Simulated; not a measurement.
# Scatterers in a linear Tc chain, part 2 of 4

Wanted: T(E), conductance and thermopower of the chain with each of a few defects.

DFT PBE, plane waves, PAW; relaxation of a chain's period (the session's first sound run).

So far. Step 2 (Relaxing the period): The cell's length comes to 2.169 Å with no moment. That is -21 % against the start, more than a small adjustment.

### 3. The perfect wire

This step: DFT PBE, plane waves, PAW; channels and complex bands of a perfect chain.

At the relaxed period the Bloch states of the perfect chain are found at each energy: those that move forward count the open channels, and those that decay describe how a disturbance dies away inside the wire itself. An energy step of 0.035 eV is under the 0.039 eV that the program asks for its thermal average at 300 K.

File input.yaml:

```yaml
crystal:
  lattice:
    - [7.5, 0.0, 0.0]
    - [0.0, 7.5, 0.0]
    - [0.0, 0.0, 2.1685796437]
  atoms:
    - { symbol: Tc, position: [0.5, 0.5, 0.0] }
kpoints:
  mp_grid: { grid: [1, 1, 37] }
scf:
  occupations: { method: fermi_dirac, width: 0.05 }
hamiltonian:
  xc: pbe
output:
  transmission:
    e_range: [-2, 2]
    de: 0.035
    kmesh: [1, 1]
    reduced_basis: true
    leads: [[0, 0]]
```

Launch:

```console
dft run input.yaml --threads 4 --pin off --max-ram 8192MiB --backend cpu --events-out ev --progress --plain --runs-dir out
```

Numbers of over 12 decimals in the logs are rounded to 6 here.

Log:

```text
[...]
Crystal: 1 atoms, lattice volume = 121.983 Å³
Basis set: ecut = 500 eV, 3055 PW (Γ)
Bands: 12, of which v1, the nominal top of the filled ones, is band 8 counted from 1 (7 counted from 0)
Symmetry: 16 space group operations
[...]
k-points: 19 of 37
[...]
SCF iter   1: F=—  HF=-5394.716612 eV  |F-HF|=—  |Δ(HF+E_count)|=         —  Δρ=3.47e-2  dr2=3.22e0  ethr=3.10e-3  ⟨swp⟩=6.4  Hψ=1413  notcnv=0
[...]
SCF iter   7: F=-5393.765598 eV  HF=-5393.765598 eV  |F-HF|=2.54e-8  |Δ(HF+E_count)|=   1.70e-8  Δρ=5.17e-6  dr2=1.44e-8  ethr=6.67e-10  ⟨swp⟩=5.0  Hψ=974  notcnv=0
SCF 1 converged in 7 iterations: F = -5393.765598 eV  dr2 = 1.44e-8
[...]
transmission: 3 of 18 steps passed
transmission: 6 of 18 steps passed
[...]
transmission: 18 of 18 steps passed
SCF converged after 7 iterations
Free energy (F): -5393.765598 eV
[...]
Internal energy: -5393.753084 eV  (E = F + TS)
E sigma→0 (E₀):  -5393.759341 eV
Entropy (-TS):   -0.012514 eV (-12.514 meV/atom)
Fermi energy:    -1.571271 eV
[...]
--- Band table (eV; the first three rows and the last of 19) ---
  k-point 0: bands = [... 4 lower, -6.9420, -3.0420, -2.9385, -2.9257, 0.9439, 0.9439, 2.4224, 2.4224]
  k-point 1: bands = [... 4 lower, -6.8671, -3.0196, -2.9257, -2.9130, 0.8763, 0.8763, 2.4248, 2.4248]
  k-point 2: bands = [... 4 lower, -6.6445, -2.9522, -2.8875, -2.8750, 0.6716, 0.6716, 2.4460, 2.4460]
  k-point 18: bands = [... 4 lower, -5.7364, -5.7364, -0.7759, -0.7749, 1.2025, 5.0674, 8.9094, 8.9094]
--- Transmission ---
  basis      : 593 plane waves across, 3 finite elements along
  points     : 1, standing for a mesh of 1 x 1
  filling    : by the input's occupations and mesh, since the crystals that have channels conduct as metals do. If one of these is a semiconductor, that mesh has misplaced its level
  energies   : 115 from -2.000000 to 1.990000 eV about the Fermi level, 0.035000 eV apart; the leads are filled to 0.000000 eV, and channels, transmission and decay are at -0.005000 eV
  crystal 0  : Tc1, at the sites [0, 0], period 2.1686 Å: whole cells are its period
    offset         : up to 0.0000 Å between an atom of the period and one for which it stands
    filled         : 21.0 meV under the level at which it is neutral
    channels       : 6.000000e0 a spin
    conductance    : 8.2646e14 S/m² at 300 K; may be off by some 0.0 % by where its bands' edges are placed, 0.0 % from the distance to neutral
```

Wall time 7.5 s (4 threads of Arm Neoverse V2, shared host); peak memory 0.45 GiB.

Reading the cycles: dr2 is the Hartree energy of the density residual (eV), the measure of convergence; HF is the Harris–Foulkes estimate of the energy, which meets the free energy F at convergence.

Numbers from this step:

```yaml
energy_at_zero_smearing: -5393.7593 eV
channels_at_the_energy_nearest_the_fermi_level_one_spin: 6
conductance_of_the_lead_as_this_run_defines_it: 6.000 G₀
band_gap: 0 eV
```

Table of open channels of the lead, one spin by energy, zero at the Fermi level:

```tsv
energy (eV)	open channels of the lead, one spin
-2.000	3
-1.790	3
-1.615	3
-1.405	4
-1.195	6
-0.985	6
-0.810	6
-0.600	6
-0.390	6
-0.215	6
-0.005	6
0.205	6
0.415	6
0.590	6
0.800	6
1.010	4
1.185	4
1.395	4
1.605	4
1.815	4
```

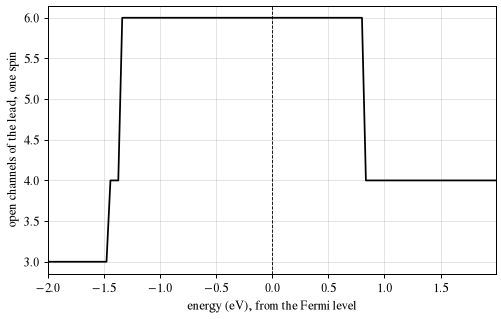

Open channels of the lead, one spin, plotted against energy.

The slowest values at each energy, most degenerate partners merged, listed up to 1.5 1/Å. Im kz of the slowest decaying states against energy, zero at the Fermi level:

```tsv
energy (eV)	decay 1 (Å⁻¹)	decay 2 (Å⁻¹)	decay 3 (Å⁻¹)	decay 4 (Å⁻¹)
-2.0000	0.384	0.536	0.542	1.24
-1.7550	0.280	0.423	0.431	1.21
-1.5100	0.104	0.260	0.272	1.18
-1.2650	1.16	1.24	1.38	-
-0.9850	1.12	1.21	1.35	-
-0.7400	1.09	1.19	1.33	1.49
-0.4950	1.06	1.16	1.30	1.47
-0.2500	1.03	1.13	1.27	1.45
-0.0050	0.999	1.10	1.25	1.43
0.2400	0.966	1.07	1.22	1.40
0.4850	0.931	1.04	1.19	1.38
0.7650	0.890	1.00	1.16	1.35
1.0100	0.250	0.250	0.852	0.969
1.2550	0.359	0.359	0.812	0.935
1.5000	0.435	0.435	0.770	0.899
1.7450	0.493	0.493	0.725	0.862
```

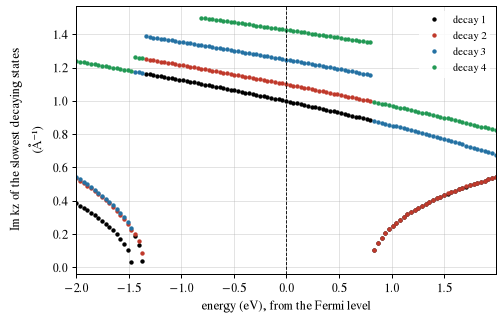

Im kz of the slowest decaying states against energy.

By hand: the program gives 8.2646 × 10^14 S/m² over the cell's cross-section of 56.25 Å² = 5.625 × 10^-19 m², so one cell conducts 4.649 × 10^-4 S. Divided by G0 = 2e²/h = 7.748 × 10^-5 S this is 6.00 G0, a resistance of 2.15 kΩ.

At the computed energy nearest the Fermi level there are 6 channels a spin, and the thermal average gives 6.00 G₀.

### 4. Relaxation of the scattering region, 14 atoms, spin collinear, defect CO placed at the side, top site

This step: DFT PBE, plane waves, PAW; relaxation of a junction in a chain, ends held.

System of this step: linear Tc chain, CO placed at the side, top site. The cell holds 14 atoms: 12 Tc, 1 C and 1 O. Its edges and angles: a = 7.500 Å, b = 7.500 Å, c = 26.023 Å, α = 90.0°, β = 90.0°, γ = 90.0°. Regions: held atoms, 7 atoms (7 Tc); free atoms, 7 atoms (5 Tc, 1 C and 1 O). Vacuum lies along a and b. The structure's axis is c.

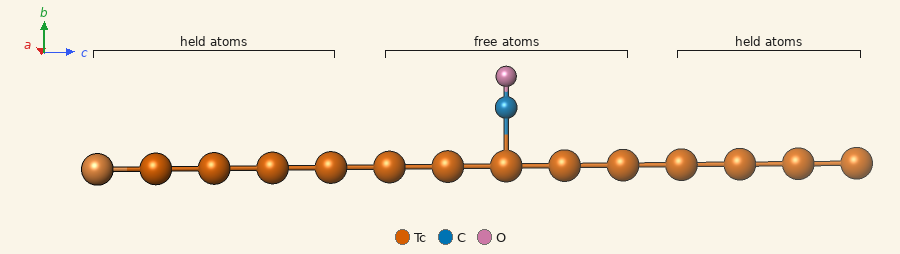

The cell of this step (technetium orange, carbon blue, oxygen pink). Some periodic images of atoms are drawn too.

7 atoms at the defect are free to relax, while 7 stay where the perfect chain has them, so that the ends still repeat as a lead.

File input.yaml:

```yaml
crystal:
  lattice:
    - [7.5, 0.0, 0.0]
    - [0.0, 7.5, 0.0]
    - [0.0, 0.0, 26.0229557244]
  atoms:
    - { symbol: Tc, position: [0.5, 0.5, 0.0] }
    - { symbol: Tc, position: [0.5, 0.5, 0.083333333] }
    - { symbol: Tc, position: [0.5, 0.5, 0.166666667] }
    - { symbol: Tc, position: [0.5, 0.5, 0.25] }
    - { symbol: Tc, position: [0.5, 0.5, 0.333333333] }
    - { symbol: Tc, position: [0.5, 0.5, 0.416666667] }
    - { symbol: Tc, position: [0.5, 0.5, 0.5] }
    - { symbol: Tc, position: [0.5, 0.5, 0.583333333] }
    - { symbol: Tc, position: [0.5, 0.5, 0.666666667] }
    - { symbol: Tc, position: [0.5, 0.5, 0.75] }
    - { symbol: Tc, position: [0.5, 0.5, 0.833333333] }
    - { symbol: Tc, position: [0.5, 0.5, 0.916666667] }
    - { symbol: C, position: [0.5, 0.788413333, 0.5] }
    - { symbol: O, position: [0.5, 0.941746667, 0.5], spin: 0.3 }
magnetization:
  spin_polarized: true
kpoints:
  mp_grid: { grid: [1, 1, 3] }
scf:
  occupations: { method: fermi_dirac, width: 0.05 }
hamiltonian:
  xc: pbe
relax:
  constraints: [{ sites: [0, 1, 2, 3, 9, 10, 11] }]
  f_tol: 0.03
  max_steps: 40
```

Log:

```text
[...]
Crystal: 14 atoms, lattice volume = 1463.791 Å³
Basis set: ecut = 500 eV, 37295 PW (Γ), exchange–correlation on 120×120×384 points (8 copies of the dense FFT grid, shifted against one another)
Bands: 115, of which v1, the nominal top of the filled ones, is band 95 counted from 1 (94 counted from 0)
Symmetry: 4 space group operations
[...]
k-points: 2 of 3
[...]
Starting moments: Σ|m| = 0.3 μB on 1 of 14 sites
[...]
SCF iter   1: F=—  HF=-65551.971396 eV  |F-HF|=—  |Δ(HF+E_count)|=         —  Δρ=1.91e-2 (↑1.86e-2 ↓1.91e-2)  dr2=4.36e1  dr2_m=4.93e-2  M=0.020 μB ∫|m|=0.101 μB  β_m=0.30  ethr=3.10e-3  ⟨swp⟩=5.5  Hψ=1732  notcnv=0
[...]
SCF iter  42: F=-65543.898779 eV  HF=-65543.898782 eV  |F-HF|=2.71e-6  |Δ(HF+E_count)|=   3.89e-6  Δρ=1.16e-5 (↑1.16e-5 ↓9.29e-6)  dr2=4.08e-6  dr2_m=5.41e-7  M=-1.793 μB ∫|m|=16.270 μB  ethr=1.04e-9  ⟨swp⟩=1.5  Hψ=1478  notcnv=0
at 16 of the mixer's solves, the last at iteration 33, it left a direction of its history that read negative out of its fit and stepped the other way along it
SCF 1 converged in 42 iterations: F = -65543.898779 eV  dr2 = 4.08e-6
[...]
relax step   1: F+E_penalty+E_count = -65543.89877899 eV  Δ(F+E_penalty+E_count) = +0.000e0 eV  max|allowed force component| = 3.325e0 eV/Å  Δτ_max = 0.0000 Å  (42 SCF iters, dr2 threshold 2.25e-5 eV, accepted)
[...]
Starting moments: Σ|m| = 0.3 μB on 1 of 14 sites; this step starts from the density that it was given
[...]
SCF iter   9: F=-65544.606036 eV  HF=-65544.606043 eV  |F-HF|=6.87e-6  |Δ(HF+E_count)|=   1.38e-5  Δρ=1.61e-5 (↑1.50e-5 ↓1.61e-5)  dr2=1.42e-5  dr2_m=5.13e-7  M=-2.146 μB ∫|m|=16.216 μB  ethr=5.26e-8  ⟨swp⟩=3.0  Hψ=1589  notcnv=0
SCF 2 converged in 9 iterations: F = -65544.606036 eV  dr2 = 1.42e-5
[...]
relax step   2: F+E_penalty+E_count = -65544.60603612 eV  Δ(F+E_penalty+E_count) = -7.073e-1 eV  max|allowed force component| = 1.851e0 eV/Å  Δτ_max = 0.1561 Å  (9 SCF iters, dr2 threshold 1.00e-4 eV, accepted)
SCF iter   1: F=—  HF=-65544.650779 eV  |F-HF|=—  |Δ(HF+E_count)|=         —  Δρ=2.06e-3 (↑2.03e-3 ↓2.06e-3)  dr2=1.92e-1  dr2_m=2.66e-2  M=-2.187 μB ∫|m|=16.134 μB  β_m=0.30  ethr=8.37e-4  ⟨swp⟩=4.0  Hψ=933  notcnv=0
[...]
SCF iter   8: F=-65544.649606 eV  HF=-65544.649635 eV  |F-HF|=2.88e-5  |Δ(HF+E_count)|=   1.60e-5  Δρ=1.86e-5 (↑1.78e-5 ↓1.86e-5)  dr2=3.34e-5  dr2_m=7.37e-7  M=-2.192 μB ∫|m|=16.075 μB  ethr=5.26e-8  ⟨swp⟩=3.0  Hψ=1511  notcnv=0
SCF 3 converged in 8 iterations: F = -65544.649606 eV  dr2 = 3.34e-5
relax step   3: F+E_penalty+E_count = -65544.64960619 eV  Δ(F+E_penalty+E_count) = -4.357e-2 eV  max|allowed force component| = 2.086e-1 eV/Å  Δτ_max = 0.0553 Å  (8 SCF iters, dr2 threshold 1.00e-4 eV, accepted)
[... from here on, the SCF cycles and remarks between the steps are left out ...]
relax step   4: F+E_penalty+E_count = -65544.65735466 eV  Δ(F+E_penalty+E_count) = -7.748e-3 eV  max|allowed force component| = 1.488e-1 eV/Å  Δτ_max = 0.0314 Å  (9 SCF iters, dr2 threshold 2.72e-6 eV, accepted)
relax step   5: F+E_penalty+E_count = -65544.74759840 eV  Δ(F+E_penalty+E_count) = -9.024e-2 eV  max|allowed force component| = 9.685e-1 eV/Å  Δτ_max = 0.1952 Å  (12 SCF iters, dr2 threshold 1.38e-6 eV, accepted)
relax step   6: F+E_penalty+E_count = -65544.94874880 eV  Δ(F+E_penalty+E_count) = -2.012e-1 eV  max|allowed force component| = 6.444e-1 eV/Å  Δτ_max = 0.1954 Å  (10 SCF iters, dr2 threshold 1.00e-4 eV, accepted)
relax step   7: F+E_penalty+E_count = -65545.17406044 eV  Δ(F+E_penalty+E_count) = -2.253e-1 eV  max|allowed force component| = 5.837e-1 eV/Å  Δτ_max = 0.1952 Å  (10 SCF iters, dr2 threshold 1.00e-4 eV, accepted)
relax step   8: F+E_penalty+E_count = -65545.43136505 eV  Δ(F+E_penalty+E_count) = -2.573e-1 eV  max|allowed force component| = 4.395e-1 eV/Å  Δτ_max = 0.1950 Å  (7 SCF iters, dr2 threshold 1.00e-4 eV, accepted)
relax step   9: F+E_penalty+E_count = -65545.67670552 eV  Δ(F+E_penalty+E_count) = -2.453e-1 eV  max|allowed force component| = 7.327e-1 eV/Å  Δτ_max = 0.2000 Å  (9 SCF iters, dr2 threshold 1.00e-4 eV, accepted)
relax step  10: F+E_penalty+E_count = -65545.89863839 eV  Δ(F+E_penalty+E_count) = -2.219e-1 eV  max|allowed force component| = 9.274e-1 eV/Å  Δτ_max = 0.1952 Å  (10 SCF iters, dr2 threshold 1.00e-4 eV, accepted)
relax step  11: F+E_penalty+E_count = -65546.16473635 eV  Δ(F+E_penalty+E_count) = -2.661e-1 eV  max|allowed force component| = 8.921e-1 eV/Å  Δτ_max = 0.1925 Å  (8 SCF iters, dr2 threshold 1.00e-4 eV, accepted)
relax step  12: F+E_penalty+E_count = -65546.36845313 eV  Δ(F+E_penalty+E_count) = -2.037e-1 eV  max|allowed force component| = 7.865e-1 eV/Å  Δτ_max = 0.1941 Å  (10 SCF iters, dr2 threshold 1.00e-4 eV, accepted)
relax step  13: F+E_penalty+E_count = -65546.51889291 eV  Δ(F+E_penalty+E_count) = -1.504e-1 eV  max|allowed force component| = 7.092e-1 eV/Å  Δτ_max = 0.1943 Å  (10 SCF iters, dr2 threshold 1.00e-4 eV, accepted)
relax step  14: F+E_penalty+E_count = -65546.63867229 eV  Δ(F+E_penalty+E_count) = -1.198e-1 eV  max|allowed force component| = 3.969e-1 eV/Å  Δτ_max = 0.1941 Å  (10 SCF iters, dr2 threshold 1.00e-4 eV, accepted)
relax step  15: F+E_penalty+E_count = -65546.75003393 eV  Δ(F+E_penalty+E_count) = -1.114e-1 eV  max|allowed force component| = 5.395e-1 eV/Å  Δτ_max = 0.1927 Å  (13 SCF iters, dr2 threshold 4.93e-5 eV, accepted)
relax step  16: F+E_penalty+E_count = -65546.81061389 eV  Δ(F+E_penalty+E_count) = -6.058e-2 eV  max|allowed force component| = 1.072e0 eV/Å  Δτ_max = 0.1941 Å  (11 SCF iters, dr2 threshold 9.12e-5 eV, accepted)
relax step  17: F+E_penalty+E_count = -65546.85109100 eV  Δ(F+E_penalty+E_count) = -4.048e-2 eV  max|allowed force component| = 4.460e-1 eV/Å  Δτ_max = 0.0846 Å  (9 SCF iters, dr2 threshold 1.00e-4 eV, accepted)
relax step  18: F+E_penalty+E_count = -65546.89495618 eV  Δ(F+E_penalty+E_count) = -4.387e-2 eV  max|allowed force component| = 1.863e-1 eV/Å  Δτ_max = 0.2000 Å  (11 SCF iters, dr2 threshold 3.45e-5 eV, accepted)
relax step  19: F+E_penalty+E_count = -65546.92072023 eV  Δ(F+E_penalty+E_count) = -2.576e-2 eV  max|allowed force component| = 5.917e-2 eV/Å  Δτ_max = 0.2000 Å  (12 SCF iters, dr2 threshold 6.01e-6 eV, accepted)
relax step  20: F+E_penalty+E_count = -65546.92891756 eV  Δ(F+E_penalty+E_count) = -8.197e-3 eV  max|allowed force component| = 3.788e-1 eV/Å  Δτ_max = 0.1951 Å  (18 SCF iters, accepted)
relax step  21: F+E_penalty+E_count = -65546.93324954 eV  Δ(F+E_penalty+E_count) = -4.332e-3 eV  max|allowed force component| = 2.054e-1 eV/Å  Δτ_max = 0.0599 Å  (11 SCF iters, dr2 threshold 1.45e-5 eV, accepted)
relax step  22: F+E_penalty+E_count = -65546.93366810 eV  Δ(F+E_penalty+E_count) = -4.186e-4 eV  max|allowed force component| = 1.308e-2 eV/Å  Δτ_max = 0.0076 Å  (8 SCF iters, dr2 threshold 1.24e-5 eV, accepted)
[...]
SCF iter   9: F=-65546.933681 eV  HF=-65546.933681 eV  |F-HF|=2.56e-8  |Δ(HF+E_count)|=   4.51e-8  Δρ=1.26e-6 (↑1.26e-6 ↓1.13e-6)  dr2=4.06e-8  dr2_m=1.37e-8  M=-2.634 μB ∫|m|=12.368 μB  ethr=5.26e-11  ⟨swp⟩=2.0  Hψ=1479  notcnv=0
SCF 23 converged in 9 iterations: F = -65546.933681 eV  dr2 = 4.06e-8
relax step  23: F+E_penalty+E_count = -65546.93368081 eV  Δ(F+E_penalty+E_count) = -1.271e-5 eV  max|allowed force component| = 9.794e-3 eV/Å  Δτ_max = 0.0000 Å  (9 SCF iters, accepted)
NSCF: frozen V_eff on 2 k-points
the band table was solved once a step of the walk had ended and its energy, with any forces and stress, was formed, with the checks that follow a solve (1888 applications of the Hamiltonian). They found nothing against the state; the energy, forces and stress were not computed again (output.eigenvalues in the input reference)
an SCF from ferrimagnetic starting moments (-1.29, 2.00, 2.00, -1.64, 0.00, 0.00, -2.00, 0.00, 0.00, -1.64, 2.00, 2.00, 0.00, 0.30 Bohr magnetons, atom by atom) was not made, so that it is not known whether that order lies lower: the deck asks for what bars it, or types moments that do (magnetization.spin_polarized, in the input reference, names some of the keys), or the run goes by scf.lower_state_search: light, the default, which as a rule tries one only behind a close that has lost an order of both signs, or on which an open d or half-filled 4f shell of a PAW file has lost a moment that was set nearer to Hund's than to what is left; [rest of the remark cut]
SCF converged after 9 iterations
Magnetization: -2.6341 μB (93.6829 up, 96.3171 down)
Absolute magnetization: 12.3810 μB (∫|ρ↑−ρ↓|, with the PAW one-centre terms)
[...]
Per-site moments (μB) at R_I (Å): [(-1.141032, 0.894539), (0.686340, 0.894539), (0.378231, 0.894539), (-1.465667, 0.894539), (0.202674, 0.829747), (-0.168421, 0.829747), (0.250730, 0.749111), (-0.168421, 0.829747), (0.202674, 0.829747), (-1.465667, 0.894539), (0.378231, 0.894539), (0.686340, 0.894539), (-0.00718714, 0.494170), (-0.013603, 0.494170)]
Free energy (F): -65546.933681 eV
[...]
Internal energy: -65546.781015 eV  (E = F + TS)
E sigma→0 (E₀):  -65546.857348 eV
Entropy (-TS):   -0.152666 eV (-10.905 meV/atom)
Fermi energy:    -1.088015 eV
[...]
--- Forces (eV/Å), atoms counted from 1 ---
  atom   1  Tc     0.00000000     0.00406657     0.00000000
  atom   2  Tc     0.00000000     0.00187046    -0.01134704
  atom   3  Tc     0.00000000    -0.05057936     1.94741368
  atom   4  Tc     0.00000000     0.04407186    -0.23715867
  atom   5  Tc     0.00000000     0.00240490     0.00051348
  atom   6  Tc     0.00000000    -0.00221955     0.00636460
  atom   7  Tc     0.00000000     0.00979415     0.00000000
  atom   8  Tc     0.00000000    -0.00221955    -0.00636460
  atom   9  Tc     0.00000000     0.00240490    -0.00051348
  atom  10  Tc     0.00000000     0.04407186     0.23715867
  atom  11  Tc     0.00000000    -0.05057936    -1.94741368
  atom  12  Tc     0.00000000     0.00187046     0.01134704
  atom  13  C      0.00000000    -0.00833178     0.00000000
  atom  14  O      0.00000000     0.00361643     0.00000000
  max |Σ_I F_I| component: 2.42e-4 eV/Å
--- Band table (eV) ---
  k-point 0 ↑: bands = [... 91 lower, -1.3013, -1.2191, -0.9974, -0.9750, -0.8348, -0.7906, -0.6525, -0.5275, ... 16 higher]
  k-point 1 ↑: bands = [... 91 lower, -1.3016, -1.2725, -1.2168, -0.9403, -0.8732, -0.7349, -0.5437, -0.5188, ... 16 higher]
  k-point 0 ↓: bands = [... 91 lower, -1.3484, -1.3338, -1.1690, -1.1485, -1.1385, -1.0705, -0.9241, -0.8934, ... 16 higher]
  k-point 1 ↓: bands = [... 91 lower, -1.3586, -1.3271, -1.3155, -1.1901, -1.1682, -1.1449, -0.9935, -0.7591, ... 16 higher]
--- Relaxed structure (23 steps of the walk, 23 accepted, 0 SCFs on fresh bases) ---
  F+E_penalty+E_count = -65546.93368081 eV   max|allowed force component| = 9.794e-3 eV/Å
  atoms:
    - { symbol: Tc, position: [0.5, 0.5, 0.0] }
    - { symbol: Tc, position: [0.5, 0.5, 0.083333] }
    - { symbol: Tc, position: [0.5, 0.5, 0.166666667] }
    - { symbol: Tc, position: [0.5, 0.5, 0.250000] }
    - { symbol: Tc, position: [0.5, 0.401096, 0.351412] }
    - { symbol: Tc, position: [0.5, 0.587873, 0.406885] }
    - { symbol: Tc, position: [0.5, 0.486069, 0.500000] }
    - { symbol: Tc, position: [0.5, 0.587873, 0.593115] }
    - { symbol: Tc, position: [0.5, 0.401096, 0.648588] }
    - { symbol: Tc, position: [0.5, 0.5, 0.75] }
    - { symbol: Tc, position: [0.5, 0.5, 0.833333] }
    - { symbol: Tc, position: [0.5, 0.5, 0.916667] }
    - { symbol: C, position: [0.5, 0.728206, 0.500000] }
    - { symbol: O, position: [0.5, 0.887938, 0.500000] }
```

It took 15 min on 4 threads; peak memory 4 GiB.

(Continued in part 3 of 4.)

[Logs are printed without paths, hosts, clocks, repeated set-up lines and the standing remarks that a program may print on its own settings, such as how far it seeks lower states.]

[Hosts, paths, dates, database ids (printed as entryN), source tags and the programs' standing remarks are cut or masked in the printed files.]
